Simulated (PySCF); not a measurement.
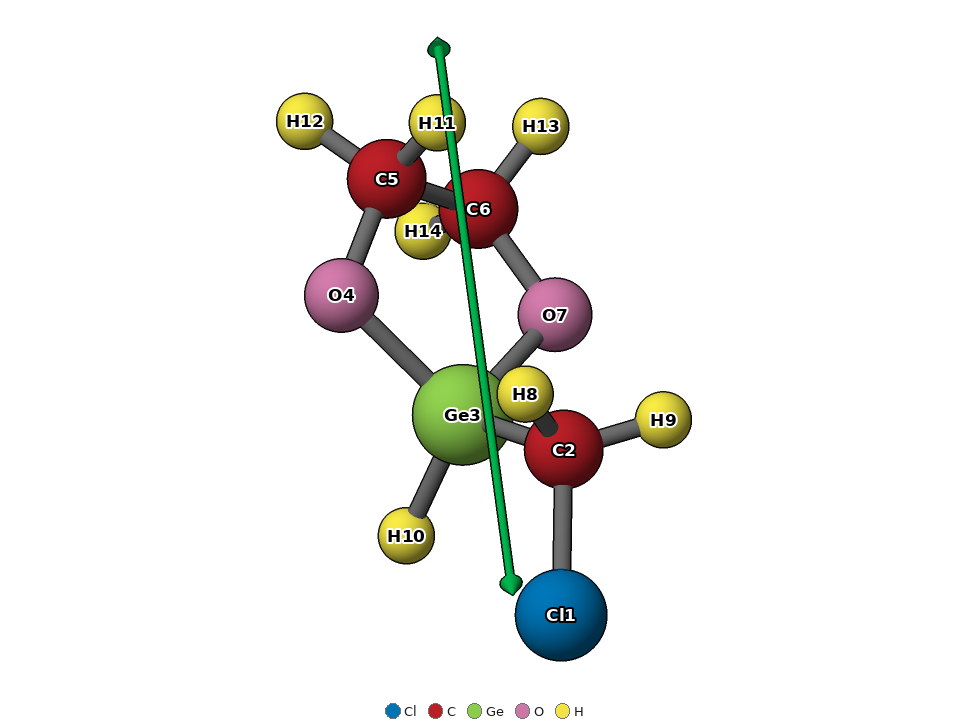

The double arrow shows the direction of the transition dipole to excited singlet state 4 (its length means nothing). Computed geometry: PBE0-D3(BJ)/def2-SVP optimisation. No frequency run is at hand to confirm it as a minimum. Level of theory: TDDFT B3LYP/def2-SVPD, vertical, IEF-PCM acetonitrile (non-equilibrium linear response), core orbitals frozen in the response (PySCF 2.14.0).

**How is the transition polarised?**

Close to the long direction Cl1···C6.

**Where does the transition lie, and how strong is it?**

6.58 eV (188 nm), oscillator strength 0.019, of mixed character, with the largest part HOMO−1 → LUMO+1 (weight 0.44); transition dipole 0.88 D.

Run time: the TDDFT B3LYP/def2-SVPD run behind this (14 atoms in its input) took 21 s of wall time on one thread of AMD EPYC 9R45, with a peak memory of 1.2 GiB. The host was shared, so the time is rough.
